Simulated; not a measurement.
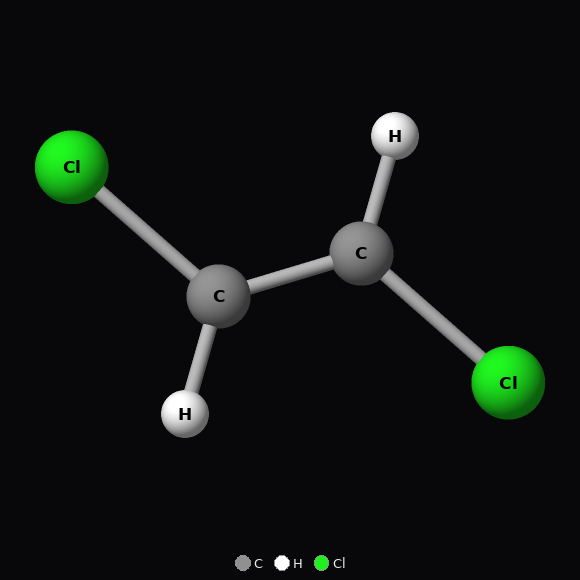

Harmonic vibrations computed with RKS PBE0-D4/def2-TZVP at a stationary point of the same level.

Q: Is this a minimum or a saddle point?

A: A minimum: no imaginary frequency, and the lowest mode lies at 217 cm⁻¹.

Q: How many vibrational modes are there, and where do they lie?

A: 12 modes: 217, 239, 358, 812, 854, 873, 938, 1218, 1299, 1669, 3232, 3234 cm⁻¹.

The PBE0-D4/def2-TZVP vibrational analysis behind this (6 atoms in its input) took 32 s of wall time on 4 threads (processor not recorded). The program was a development build.
